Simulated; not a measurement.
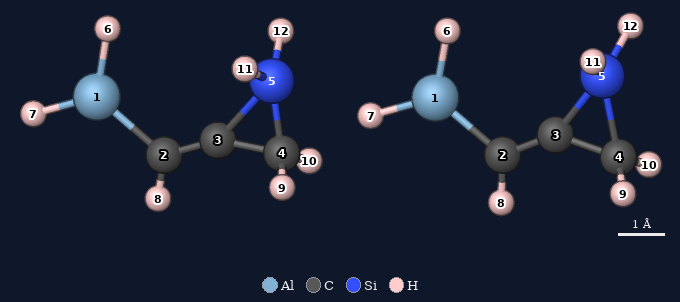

Two geometries of C3H7AlSi (coarse preliminary run), drawn at one scale. One is the start of a relaxation, the other its converged end. The picture is a ball-and-stick view, seen at a tilt.

Method: RKS PBE-D4/def2-SVP. Settings: force threshold 0.03 eV/Å; at most 200 steps.

### Which geometry has the lower energy?

The right one is the relaxed one. The start comes from a force field. The largest move after the best rigid fit is that of H12, 0.28 Å. By element the largest moves are H 0.28 Å, Si 0.24 Å, C 0.15 Å, Al 0.09 Å. Near-neighbour distances that change, for instance: C4–Si5 1.668 → 1.901 Å, C3–Si5 1.983 → 1.858 Å, C2–H8 1.041 → 1.112 Å, C4–H9 1.070 → 1.108 Å. Among the angles between lasting bonds that change: C2–C3–C4 154.4° → 140.0°, C3–Si5–H11 106.4° → 120.1°, C4–C3–Si5 55.1° → 67.9°. After 6 accepted moves (7 points after the start) the energy has fallen by 32.5 kcal/mol. Largest force component: 6.4 eV/Å at the start, 0.026 eV/Å at the end. The line search rejected the trial step at point 5 of the run, counted from 0. The run took 7 s on 4 threads of Intel Xeon 6975P-C (shared host).
